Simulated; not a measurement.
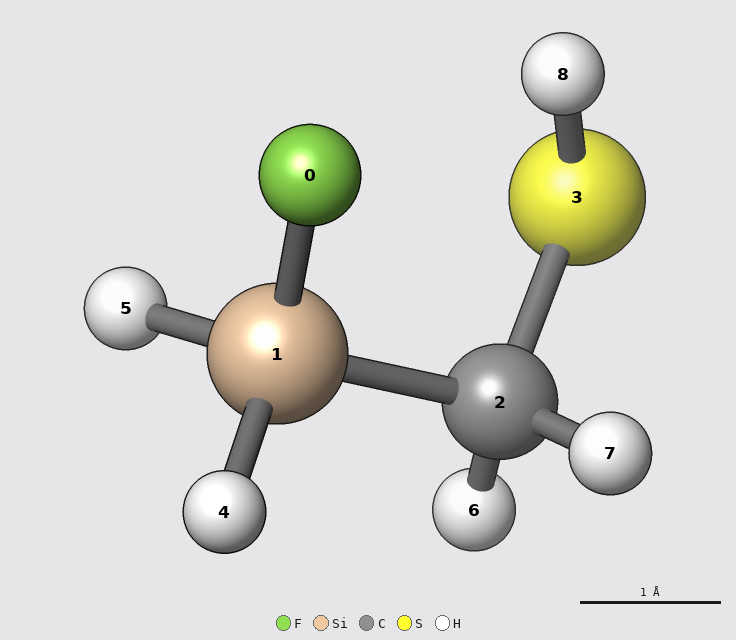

The structure as it stands in the input. Atoms are numbered from 0, in the order of the input.

The calculation was set up as follows.

```yaml
crystal:
  periodic: [false, false, false]
  atoms:
    - {symbol: F, position_ang: [-1.203907, 1.022430, -1.148285]}
    - {symbol: Si, position_ang: [0.301773, 0.796958, -0.644083]}
    - {symbol: C, position_ang: [0.354558, -0.800079, 0.313177]}
    - {symbol: S, position_ang: [-0.845352, -0.782725, 1.674046]}
    - {symbol: H, position_ang: [1.162348, 0.735270, -1.852960]}
    - {symbol: H, position_ang: [0.674307, 1.937998, 0.222409]}
    - {symbol: H, position_ang: [1.336708, -0.892829, 0.786278]}
    - {symbol: H, position_ang: [0.215362, -1.677870, -0.321930]}
    - {symbol: H, position_ang: [-1.907295, -0.385652, 0.954349]}
basis:
  gaussian: {orbitals: "6-31G*"}
hamiltonian: {xc: {name: revPBE}, dispersion: d3bj}
md: {timestep: 1 fs, n_steps: 20, ensemble: nvt_nose_hoover, temperature: 1500, initial_velocities: maxwell_boltzmann, seed: 705}
```

Command:

```sh
dft run in.yaml --threads 2 --pin off --events-out ev --progress --plain --max-ram 4352MiB
```

Output (its end):

```
mean field -22543.02915243 eV, -828.4410411377 hartree, gradient 1.2e-5 eV, S^2 0.000000; 1 other end points of the search recorded, 0 dependent functions left out
the calculation of the forces begins
reference -22543.02919476 eV, -828.4410426935 hartree; 25, 25 occupied and 53, 53 virtual orbitals, 935 factors
md step    20: t =    20.00 fs  T =   805.3 K  F+E_penalty+E_count = -22543.50771553 eV  E_kin = 0.728683 eV  conserved = -22542.78993000 eV  (28 SCF iters, 3 dispersion substeps)
Total energy: -22543.50775786 eV, -828.4586295630 hartree
Atom 0 at    -1.236527     0.943029    -1.164805 Å, force     1.422411     0.473344    -0.070415 eV/Å
Atom 1 at     0.355010     0.856227    -0.623141 Å, force    -0.256123    -0.650038    -1.007455 eV/Å
Atom 2 at     0.301798    -0.878275     0.155886 Å, force     1.090431    -0.882040     0.854512 eV/Å
Atom 3 at    -0.848464    -0.741811     1.720544 Å, force    -1.132222    -0.364546    -1.622609 eV/Å
Atom 4 at     1.567215     1.152368    -1.681071 Å, force    -1.549119    -0.481808     0.655144 eV/Å
Atom 5 at     0.635562     1.785545     0.464839 Å, force    -0.088111     0.600432     0.467081 eV/Å
Atom 6 at     1.356747    -1.205439     0.557609 Å, force    -1.709156     0.543089    -0.370357 eV/Å
Atom 7 at    -0.036829    -1.726716    -0.498585 Å, force     0.069950     0.616564     0.373727 eV/Å
Atom 8 at    -2.182079    -0.813228     1.068555 Å, force     2.151940     0.145002     0.720372 eV/Å
Dipole moment:     0.221449    -0.128925    -0.194883 e Å
```

The run converged.

Timing: the calculation behind this (9 atoms in its input) took 23 s on 2 threads of AMD EPYC 7B13. The host was shared, so the time is rough. The program was a development build.
